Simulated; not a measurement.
# One crystal, many levels of theory: In2S3 (alpha (ferroelectric) quintuple layer)

Aim: the gap of In2S3 (alpha (ferroelectric) quintuple layer) at several levels of theory on one structure, with the time that each takes.

Method: density functionals, hybrids and G0W0, plane waves, PAW.

## (1) Starting point

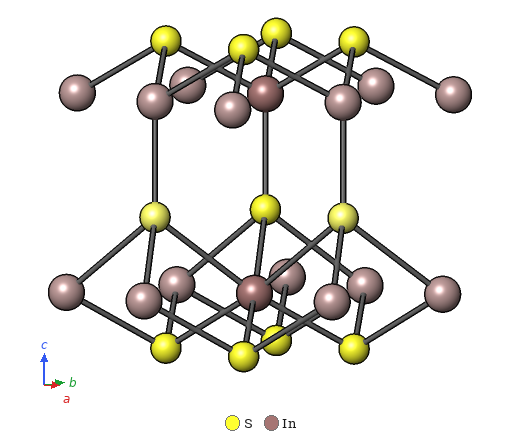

The starting structure, seen from the side, with the c axis up (sulfur yellow, indium brown). Some periodic images of atoms are drawn too.

The cell holds 5 atoms: 3 S and 2 In. Its edges and angles: a = 3.928 Å, b = 3.928 Å, c = 36.000 Å, α = 90.0°, β = 90.0°, γ = 120.0°. Vacuum lies along c.

The structure was relaxed with PBE. The runs that relaxed it are not among those shown. The Coulomb interaction is cut off across the vacuum.

## (2) PBE on the 6×6×1 mesh

The cheap functional maps the bands first; the places of the edges decide which points the dearer methods must see.

This step: DFT, PBE, plane waves, PAW; PAW set soft_1.

The input, input.yaml:

```yaml
crystal:
  lattice:
    - [3.9282506476, 0.0, 0.0]
    - [-1.9641253238, 3.4019648532, 0.0]
    - [0.0, 0.0, 36.0]
  atoms:
    - { symbol: S, position: [0.0, 0.0, 0.5887196064] }
    - { symbol: In, position: [0.3333333333, 0.6666666667, 0.556910263] }
    - { symbol: S, position: [0.3333333333, 0.6666666667, 0.4899524445] }
    - { symbol: In, position: [0.6666666667, 0.3333333333, 0.4447560755] }
    - { symbol: S, position: [0.0, 0.0, 0.4112803936] }
  periodic: [true, true, false]
kpoints:
  mp_grid: { grid: [6, 6, 1] }
  band_path:
    path:
      - [0, 0, 0]
      - [0.5, 0, 0]
      - [0.3333333333333, 0.3333333333333, 0]
      - [0, 0, 0]
    npoints: 10
hamiltonian:
  xc: pbe
  pseudopotentials: { kind: paw, paw: { folder: soft_1 } }
scf:
  occupations: { method: fermi_dirac, width: 0.02 }
  n_extra_bands: 5
output:
  eigenvalues: true
  forces: true
  stress: true
  write_density: true
  write_potential: true
  elf: true
  volumetric_format: npy
```

On the command line:

```console
dft run input.yaml --threads 4 --pin off --max-ram 17510MiB --backend cpu --events-out ev --progress --plain --runs-dir out
```

Numbers of over 12 decimals in the logs are rounded to 6 here.

The program printed:

```text
scf.n_extra_bands = 5 over 22 filled bands (N_el = 44.0): the run solves 27 bands
Engine: dft, aarch64-unknown-linux-gnu
Pseudopotentials: kind: paw
Pseudopotential: S, paw, valence charge 6, recommended cutoff 420 eV (normal), soft_1/S.paw
Pseudopotential: In, paw, valence charge 13, recommended cutoff 420 eV (normal), soft_1/In.paw
Functional definition: PBE
  parameter kappa = 0.804
  parameter beta = 0.066725
  exchange = pbe_x(kappa = kappa, mu = beta*pi^2/3)
  correlation = pbe_c(beta = beta)
Crystal: 5 atoms, lattice volume = 481.096 Å³
Basis set: ecut = 420 eV, 9529 PW (Γ), exchange–correlation on 54×54×486 points (8 copies of the dense FFT grid, shifted against one another)
Bands: 27, of which v1, the nominal top of the filled ones, is band 22 counted from 1 (21 counted from 0)
Symmetry: 6 space group operations
Space group: P3m1 (ITA 156), of the structure as read, at distance tolerance 7.8e-5 Å
k-points: 7 of 36 (time reversal used)
Non-local potential: S, projectors of the file, l = 0: 2, l = 1: 2, l = 2: 1
Non-local potential: In, projectors of the file, l = 0: 2, l = 1: 2, l = 2: 2, l = 3: 1
PAW form: soft (Blöchl's): semilocal exchange-correlation on the pseudo side does not see the compensation charge
PAW one-centre angular grid: S, 110 points (default); XC on 64 Gauss nodes
PAW one-centre angular grid: In, 590 points (default); XC on 64 Gauss nodes
Initial density: superposition of atomic densities (neutral atoms: chi_scale 0, normalization atom)
Initial wavefunctions: pseudopotential atomic-orbital guess
Functional: x = pbe(κ = 0.804, μ = 0.219515), c = pbe(β = 0.066725)
SCF iter   1: F=—  HF=-13906.019818 eV  |F-HF|=—  |Δ(HF+E_count)|=         —  Δρ=2.13e-2  dr2=4.88e0  ethr=3.10e-3  ⟨swp⟩=17.0  Hψ=1647  notcnv=0
preconditioner: auto → Resta (q_TF=auto, 1.831 Å⁻¹)  ε∞=1.8  [insulator: Δε(μ)=2.303 eV  Ē_g=12.724 eV  σ=0.020 eV  W_gap=1.00  n_scr=20 (ndim 8)  ℏωp=11.2 eV  f_vac=0.715  D(μ)=0.00/eV (n_scr^D=0)  ε∞_Penn≈1.8  vacuum switching on, ρ_ref=1.2e-2 e/Å³]
SCF iter   2: F=—  HF=-13905.022918 eV  |F-HF|=—  |Δ(HF+E_count)|=   9.97e-1  Δρ=1.10e-2  dr2=4.50e0  ethr=3.10e-3  ⟨swp⟩=6.1  Hψ=592  notcnv=0  defer=7
preconditioner: auto → LDOS  [insulator: Δε(μ)=0.624 eV  Ē_g=12.774 eV  σ=0.020 eV  W_gap=0.51  n_scr=20 (ndim 8)  ℏωp=11.2 eV  f_vac=0.719  D(μ)=1.42/eV (n_scr^D=8)  ε∞_Penn≈1.8  β→1.0]
SCF iter   3: F=—  HF=-13904.752219 eV  |F-HF|=—  |Δ(HF+E_count)|=   2.71e-1  Δρ=5.10e-3  dr2=3.87e-1  ethr=3.10e-3  ⟨swp⟩=4.0  Hψ=330  notcnv=0  defer=6
SCF iter   4: F=—  HF=-13904.903975 eV  |F-HF|=—  |Δ(HF+E_count)|=   1.52e-1  Δρ=5.64e-3  dr2=1.10e0  ethr=8.80e-4  ⟨swp⟩=5.0  Hψ=513  notcnv=0  defer=7  recentre
SCF iter   5: F=—  HF=-13904.726379 eV  |F-HF|=—  |Δ(HF+E_count)|=   1.78e-1  Δρ=2.53e-3  dr2=1.26e-1  ethr=8.80e-4  ⟨swp⟩=5.1  Hψ=522  notcnv=0  defer=6
SCF iter   6: F=—  HF=-13904.713062 eV  |F-HF|=—  |Δ(HF+E_count)|=   1.33e-2  Δρ=7.83e-4  dr2=9.21e-3  ethr=2.87e-4  ⟨swp⟩=3.7  Hψ=390  notcnv=0  defer=7
SCF iter   7: F=—  HF=-13904.711772 eV  |F-HF|=—  |Δ(HF+E_count)|=   1.29e-3  Δρ=3.60e-4  dr2=1.45e-3  ethr=2.09e-5  ⟨swp⟩=4.0  Hψ=446  notcnv=0  defer=7
SCF iter   8: F=—  HF=-13904.711558 eV  |F-HF|=—  |Δ(HF+E_count)|=   2.14e-4  Δρ=1.53e-4  dr2=4.91e-4  ethr=3.29e-6  ⟨swp⟩=2.3  Hψ=345  notcnv=0  defer=7
SCF iter   9: F=—  HF=-13904.711504 eV  |F-HF|=—  |Δ(HF+E_count)|=   5.38e-5  Δρ=4.49e-5  dr2=8.61e-6  ethr=1.12e-6  ⟨swp⟩=2.9  Hψ=308  notcnv=0  defer=7
SCF iter  10: F=—  HF=-13904.711660 eV  |F-HF|=—  |Δ(HF+E_count)|=   1.56e-4  Δρ=2.22e-5  dr2=2.37e-6  ethr=1.96e-8  ⟨swp⟩=3.0  Hψ=442  notcnv=0  defer=7
SCF iter  11: F=—  HF=-13904.711662 eV  |F-HF|=—  |Δ(HF+E_count)|=   2.24e-6  Δρ=9.87e-6  dr2=3.30e-7  ethr=5.38e-9  ⟨swp⟩=2.9  Hψ=399  notcnv=0  defer=7
SCF iter  12: F=-13904.711663 eV  HF=-13904.711663 eV  |F-HF|=3.83e-8  |Δ(HF+E_count)|=   6.49e-7  Δρ=2.98e-6  dr2=6.90e-8  ethr=2.27e-10  ⟨swp⟩=28.4  Hψ=2455  notcnv=0
SCF 1 converged in 12 iterations: F = -13904.711663 eV  dr2 = 6.90e-8
[...]
NSCF: frozen V_eff on 31 k-points
WARN: The input density's exchange-correlation potential varies sharply where the density is thin. Do not read a vacuum level from v_tot or v_xc, or from such a field of the output density. On a cell that repeats whose density bears no net charge and no dipole along the vacuum's axis use v_es (v_loc + v_h of the components); under efield.dipole_correction with no amplitude use v_es + v_field, which holds any external [...]
SCF converged after 12 iterations
Free energy (F): -13904.711663 eV
Harris-Foulkes:  -13904.711663 eV  (|F-HF|=3.83e-8)
Internal energy: -13904.711663 eV  (E = F + TS)
E sigma→0 (E₀):  -13904.711663 eV
Fermi energy:    -5.735382 eV
--- Per-component energies (eV) ---
  E_band       = -667.586194
  E_kinetic    = 751.190254
  E_local      = -85551.223447  (includes V_loc(G=0)·N_el)
  E_nonlocal   = 759.466494
  E_hartree    = 42191.999458
  E_xc         = -548.922832
  E_vxc        = -422.263163  (∫ρ·V_xc dr)
  E_paw        = -10248.218298  (= ΣΔE_a)
  E_vpaw       = -588.792489  (= ΣTr[D̂ρ^β])
  E_aug_tail   = 0.000292  (compensation charges beyond the density's cutoff)
  E_ewald      = 38740.996417
  E_smearing   = -0.000000  (= −TS)
  E_closure    = -0.000000  (closes the sum)
  Σ components = -13904.711663   (vs F -13904.711663, Δ=0.00e0)
--- Forces (eV/Å), atoms counted from 1 ---
  atom   1  S     -0.00000000     0.00000000    -0.00023731
  atom   2  In     0.00000000    -0.00000000     0.00274624
  atom   3  S     -0.00000000     0.00000000    -0.00445236
  atom   4  In    -0.00000000     0.00000000    -0.00037022
  atom   5  S      0.00000000    -0.00000000     0.00229960
  max |Σ_I F_I| component: 1.41e-5 eV/Å
--- 2D stress c σ (N/m, compression-positive) ---
        0.030862      -0.000000       0.000000
       -0.000000       0.030862       0.000000
        0.000000       0.000000       0.000000
  P = ½ c Tr σ = 0.0309 N/m
--- Band table (eV; the first three rows and the last of 7) ---
  k-point 0: bands = [... 18 lower, -6.7154, -6.7154, -6.4112, -6.4112, -5.1723, -3.7083, -2.0896 (-2.0896°), -1.1151, ... 1 higher]
  k-point 1: bands = [... 18 lower, -7.2441, -7.1595, -6.7775, -6.3350, -4.3412, -3.0722, -2.0051 (-2.0051°), -1.2300, ... 1 higher]
  k-point 2: bands = [... 18 lower, -7.8749, -7.7440, -6.8056, -6.4053, -4.0614, -3.4855, -2.6832, -0.9165, ... 1 higher]
  k-point 6: bands = [... 18 lower, -8.3569, -8.2989, -7.6706, -6.4843, -3.4061, -3.2729, -1.8680, -0.9529, ... 1 higher]
  ° read free of the cell's end (the report's vacuum.weakly_bound_levels)
```

Elapsed: 7 s, on 4 threads of Arm Neoverse V2, shared host; peak memory 0.77 GiB.

Reading the cycles: dr2 is the Hartree energy of the density residual (eV), the measure of convergence; HF is the Harris–Foulkes estimate of the energy, which meets the free energy F at convergence.

This step gave:

```yaml
filled_bands: 22
gap: 1.163 eV
valence_top_at: k = (0.000, 0.167, 0.000)
conduction_bottom_at: Γ
least_direct_gap: 1.239 eV
cell_height: 36 Å
thickness_between_outer_atoms: 6.388 Å
ionisation_potential_top_face: 5.627 eV
electron_affinity_top_face: 4.465 eV
```

The gap is indirect, with the least direct gap 0.08 eV higher.

## (3) PBE+SOC on the 6×6×1 mesh

Spin-orbit coupling can split or shift the edges; a non-collinear run measures by how much.

This step: DFT, PBE with spin-orbit coupling, plane waves, PAW; PAW set soft_1.

Changes to input.yaml since step 2:

```diff
@@ -23,6 +23,9 @@
   xc: pbe
-  pseudopotentials: { kind: paw, paw: { folder: soft_1 } }
+  pseudopotentials: { kind: paw_fr, paw: { folder: soft_1 } }
 scf:
   occupations: { method: fermi_dirac, width: 0.02 }
-  n_extra_bands: 5
+  n_extra_bands: 10
+magnetization:
+  noncollinear: true
+  spin_orbit: true
 output:
```

The program printed:

```text
[...]
non-collinear run that drives no moment, with spin-orbit: no starting moment large enough to seed its density (crystal.atoms[].spin), no starting occupations that ask for one, no magnetisation constraint and no magnetic field, so the semilocal B_xc is pinned to zero
Crystal: 5 atoms, lattice volume = 481.096 Å³
Basis set: ecut = 420 eV, 9529 PW (Γ), exchange–correlation on 54×54×486 points (8 copies of the dense FFT grid, shifted against one another)
Bands: 54, of which v1, the nominal top of the filled ones, is band 44 counted from 1 (43 counted from 0)
Symmetry: 6 space group operations + 6 with time reversal
[...]
k-points: 7 of 36 (time reversal used)
Projection manifold: j_resolved (fully-relativistic pseudo-atomic orbitals)
[...]
atom   2  In     0.00000000    -0.00000000     0.00130670
  atom   3  S     -0.00000000     0.00000000    -0.00073044
  atom   4  In     0.00000000     0.00000000    -0.00245257
  atom   5  S      0.00000000    -0.00000000     0.00757920
  max |Σ_I F_I| component: 5.32e-5 eV/Å
--- 2D stress c σ (N/m, compression-positive) ---
       -0.011537      -0.000000       0.000000
       -0.000000      -0.011537       0.000000
        0.000000       0.000000       0.000000
  P = ½ c Tr σ = -0.0115 N/m
--- Band table (eV; the first three rows and the last of 7) ---
  k-point 0: bands = [... 40 lower, -6.4366, -6.4366, -6.3831, -6.3831, -5.1704, -5.1704, -3.7084, -3.7084, ... 6 higher]
  k-point 1: bands = [... 40 lower, -6.7882, -6.7619, -6.3336, -6.3320, -4.3401, -4.3374, -3.0901, -3.0558, ... 6 higher]
  k-point 2: bands = [... 40 lower, -6.8111, -6.7995, -6.4036, -6.4026, -4.0660, -4.0544, -3.4900, -3.4773, ... 6 higher]
  k-point 6: bands = [... 40 lower, -7.6706, -7.6679, -6.4883, -6.4789, -3.4279, -3.3861, -3.2782, -3.2586, ... 6 higher]
  ° read free of the cell's end (the report's vacuum.weakly_bound_levels)
[key lines of the parts left out:]
SCF converged after 10 iterations
Magnetization: |M| = 0.0000 μB,  M = (+0.0000, +0.0000, +0.0000) μB
Free energy (F): -13908.560569 eV
Fermi energy:    -5.733211 eV
```

Elapsed: 52 s, on 4 threads; peak memory 2.1 GiB; 3.4 min of CPU time.

This step gave:

| Quantity | Value |
| --- | --- |
| filled bands | 44 |
| gap | 1.162 eV |
| valence top at | k = (0.000, 0.167, 0.000) |
| conduction bottom at | Γ |
| least direct gap | 1.213 eV |
| cell height | 36 Å |
| thickness between outer atoms | 6.388 Å |
| ionisation potential (top face) | 5.625 eV |
| electron affinity (top face) | 4.463 eV |

The gap is that of PBE.

## (4) HSE06 on the 3×3×1 mesh

HSE06 mixes in a quarter of exact exchange at short range. Exchange couples all pairs of k points, which makes a full band path dear, so levels are read on the mesh and at chosen points.

This step: DFT, HSE06, plane waves, PAW; PAW set soft_1.

The input, input.yaml:

```yaml
crystal:
  lattice:
    - [3.9282506476, 0.0, 0.0]
    - [-1.9641253238, 3.4019648532, 0.0]
    - [0.0, 0.0, 36.0]
  atoms:
    - { symbol: S, position: [0.0, 0.0, 0.5887196064] }
    - { symbol: In, position: [0.3333333333, 0.6666666667, 0.556910263] }
    - { symbol: S, position: [0.3333333333, 0.6666666667, 0.4899524445] }
    - { symbol: In, position: [0.6666666667, 0.3333333333, 0.4447560755] }
    - { symbol: S, position: [0.0, 0.0, 0.4112803936] }
  periodic: [true, true, false]
kpoints:
  mp_grid: { grid: [3, 3, 1] }
  band_path:
    path:
      - [0.0, 0.0, 0.0]
      - [0.5, 0.0, 0.0]
      - [0.3333333333, 0.3333333333, 0.0]
      - [0.0, 0.1666666667, 0.0]
    npoints: 1
hamiltonian:
  xc: hse06
  pseudopotentials: { kind: paw, paw: { folder: soft_1 } }
scf:
  occupations: { method: fixed }
  n_extra_bands: 5
  convergence: { dr2_threshold: 1.0e-10 }
output:
  eigenvalues: true
```

The program printed:

```text
[...]
davidson cushion auto → on  (no smearing: the cushion is to keep the highest requested band from converging to the state above it; pin scf.eigensolver.cushion to override)
Crystal: 5 atoms, lattice volume = 481.096 Å³
Basis set: ecut = 420 eV, 9529 PW (Γ)
Bands: 27, of which v1, the nominal top of the filled ones, is band 22 counted from 1 (21 counted from 0)
Symmetry: 6 space group operations
[...]
k-points: 3 of 9 (time reversal used)
[...]
Internal energy: -13914.096098 eV  (E = F + TS)
E sigma→0 (E₀):  -13914.096098 eV
Fermi energy:    -6.990774 eV
[...]
--- Band table (eV) ---
  k-point 0: bands = [... 18 lower, -7.4090, -7.4090, -6.9908, -6.9908, -4.9143, -3.2870, -1.7360, -1.0552, ... 1 higher]
  k-point 1: bands = [... 18 lower, -8.6059, -8.4877, -7.4305, -7.0207, -3.7362, -3.1191, -2.3829, -0.4973, ... 1 higher]
  k-point 2: bands = [... 18 lower, -9.1502, -9.1297, -8.3034, -7.1056, -3.1127, -2.8541, -1.4556, -0.5708, ... 1 higher]
  the weakly bound empty levels are not read free of the cell's end (exact_exchange)
[key lines of the parts left out:]
Free energy (F): -13914.096098 eV
```

Run time: 48 s. Hardware: 4 threads; peak memory 1.2 GiB; 2.9 min of CPU time.

This step gave:

```yaml
gap: 2.019 eV
valence_top_at: k = (0.000, 0.167, 0.000)
conduction_bottom_at: Γ
least_direct_gap: 2.076 eV
ionisation_potential_top_face: 6.131 eV
electron_affinity_top_face: 4.112 eV
```

The gap stands +0.86 eV against PBE.

## (5) PBE0 on the 3×3×1 mesh

PBE0 differs from HSE06 by long-range exchange, so the pair shows what that tail is worth.

This step: DFT, PBE0, plane waves, PAW; PAW set soft_1.

Changes to input.yaml since step 4:

```diff
@@ -22,3 +22,3 @@
 hamiltonian:
-  xc: hse06
+  xc: pbe0
   pseudopotentials: { kind: paw, paw: { folder: soft_1 } }
@@ -27,4 +27,7 @@
   n_extra_bands: 5
-  convergence: { dr2_threshold: 1.0e-10 }
 output:
   eigenvalues: true
+  write_density: true
+  write_potential: true
+  elf: true
+  volumetric_format: npy
```

The program printed:

```text
[...]
Crystal: 5 atoms, lattice volume = 481.096 Å³
Basis set: ecut = 420 eV, 9529 PW (Γ)
Bands: 27, of which v1, the nominal top of the filled ones, is band 22 counted from 1 (21 counted from 0)
Symmetry: 6 space group operations
[...]
k-points: 3 of 9 (time reversal used)
[...]
Internal energy: -13913.279194 eV  (E = F + TS)
E sigma→0 (E₀):  -13913.279194 eV
Fermi energy:    -7.363571 eV
[...]
--- Band table (eV) ---
  k-point 0: bands = [... 18 lower, -7.7928, -7.7928, -7.3636, -7.3636, -4.5889, -2.9402, -1.3928, -0.8799, ... 1 higher]
  k-point 1: bands = [... 18 lower, -8.9913, -8.8785, -7.8081, -7.3963, -3.3948, -2.7696, -2.0378, -0.1504, ... 1 higher]
  k-point 2: bands = [... 18 lower, -9.5482, -9.5314, -8.6776, -7.4848, -2.7715, -2.5013, -1.0930, -0.2196, ... 1 higher]
  the weakly bound empty levels are not read free of the cell's end (exact_exchange)
[key lines of the parts left out:]
Free energy (F): -13913.279194 eV
```

Wall time 46 s (4 threads); peak memory 1.2 GiB.

Numbers from this step:

| Item | Value |
| --- | --- |
| gap | 2.708 eV |
| valence top at | k = (0.000, 0.167, 0.000) |
| conduction bottom at | Γ |
| least direct gap | 2.775 eV |
| ionisation potential (top face) | 6.483 eV |
| electron affinity (top face) | 3.775 eV |

The gap stands +1.55 eV against PBE.

[end of part 1 of 2]

[Paths, hosts, dates, memory and timing lines, banners, echoed tables and standing remarks are left out of the program output.]

[Logs are printed without paths, hosts, clocks, repeated set-up lines and the standing remarks that a program may print on its own settings, such as how far it seeks lower states.]

[Runs of the session that timed out or met a known fault of the program may be left out.]

[Cells called generated may have been cut or substituted from an entry of the Crystallography Open Database or the Materials Project.]

[Hosts, paths, dates, database ids (printed as entryN), source tags and the programs' standing remarks are cut or masked in the printed files.]
